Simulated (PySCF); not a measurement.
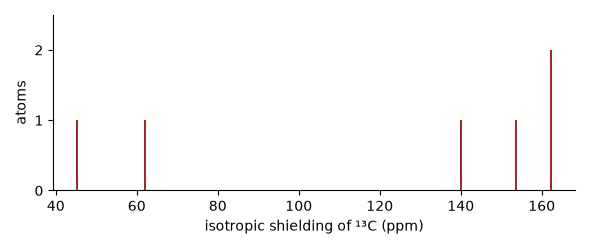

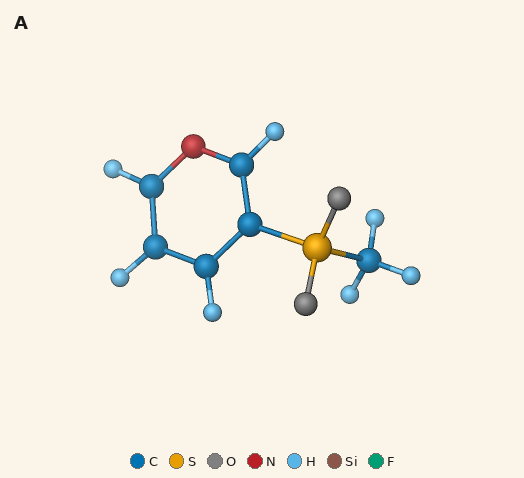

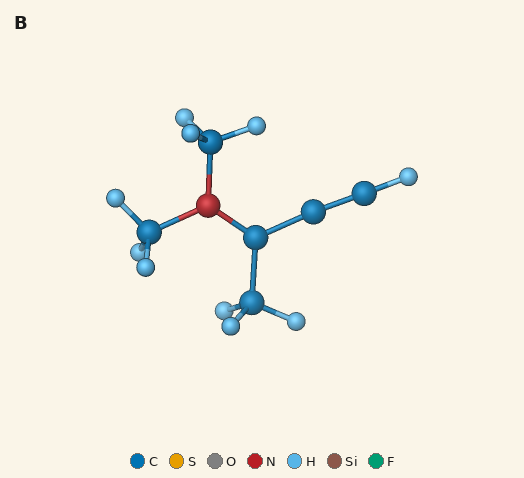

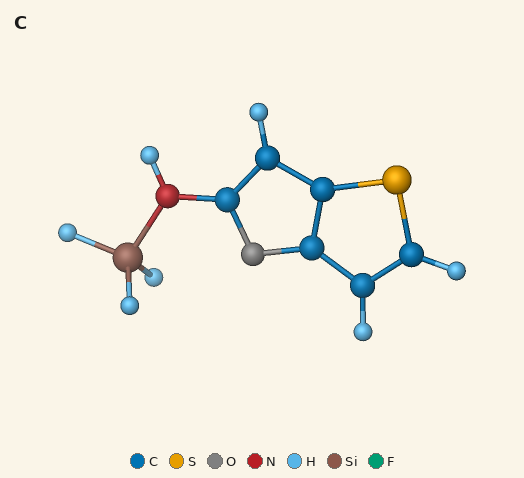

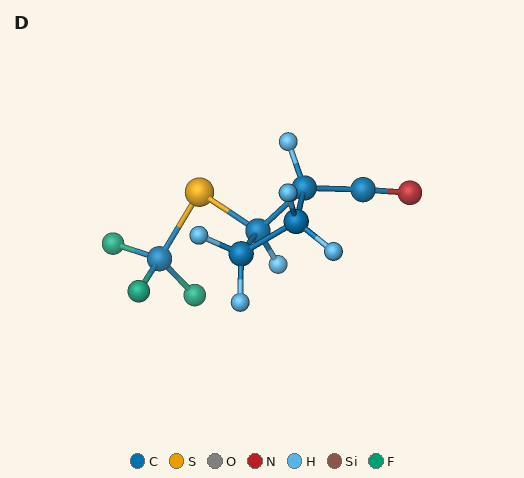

The sticks are computed shieldings of one of the molecules, for one fixed geometry (GFN2-xTB) with near-equal lines merged to their mean. Low shielding means a high chemical shift. Method: GIAO PBE0/pcSseg-1 NMR shielding, non-relativistic, gas phase (PySCF 2.14.0).

Match the spectrum to a structure.

Answer. D, `N#C[C@@H]1CC[C@H]1SC(F)(F)F`. Its 6 C atoms give lines at 45.2, 62.1, 140.0, 153.6, 162.3 (2 atoms) ppm.

The geometry is semi-empirical. Around Si such bond lengths and angles can be off by a tenth of an ångström or more and by several degrees, and values that hang on the shape move with them.

Run times: 4 timed runs behind this (PBE0/pcSseg-1 NMR shielding; inputs of 17 atoms) needed 20 to 61 s of wall time each, on one thread (processor not recorded).
